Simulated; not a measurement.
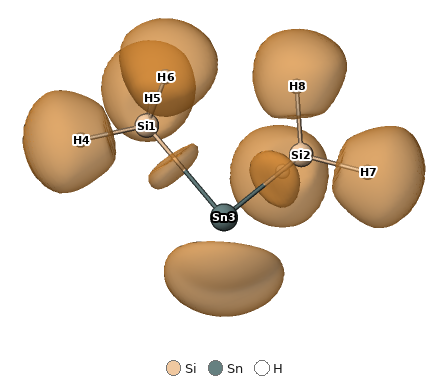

Figure. H$_{6}$Si$_{2}$Sn. Isosurface of the ELF at 0.85 (orange), seen at a tilt. Core shells and regions of very low density are left out.

Geometry: r2SCAN-D4/def2-SVP; core potentials replace the inner electrons of Sn.

Computed with an electronic-structure code, isolated molecule in a Gaussian basis; Kohn-Sham density functional theory, functional PBE0.

```yaml
atoms:
  - { symbol: Si, position_ang: [-1.2074, -0.9854, -0.6059] }
  - { symbol: Si, position_ang: [0.9848, 0.3237, 1.9119] }
  - { symbol: Sn, position_ang: [1.0892, -1.8544, 0.3999] }
  - { symbol: H, position_ang: [-1.5792, -1.5740, -1.9324] }
  - { symbol: H, position_ang: [-1.3270, 0.5058, -0.7112] }
  - { symbol: H, position_ang: [-2.2415, -1.4412, 0.3869] }
  - { symbol: H, position_ang: [1.8527, 0.2881, 3.1325] }
  - { symbol: H, position_ang: [-0.3945, 0.7318, 2.3364] }
  - { symbol: H, position_ang: [1.5136, 1.4163, 1.0234] }
```

Question: Identify the bonds, lone pairs and shells in this picture.

Answer: At this value the surface marks out two regions between bonded Si–Sn atoms (shared pairs), six regions around hydrogen nuclei and one lobe on Sn, pointing away from the bonds (lone pairs).

Values along some short contacts:
Si–Sn (2.65 Å): the ELF peaks at about 0.95 between the atoms; localised, covalent bonding. Si–H (1.50 Å): the ELF climbs to about 1 towards the hydrogen, as it does in any bond to H.

Cost: the run behind this (9 atoms in its input) took 9.3 s on 2 threads of Intel Xeon Platinum 8259CL (Skylake/Cascade Lake). Command: `dft run input.yaml --threads 2 --pin off --max-ram 4350MiB --events-out events.jsonl --progress --plain --runs-dir runs`. The host was shared, and the program was a development build.
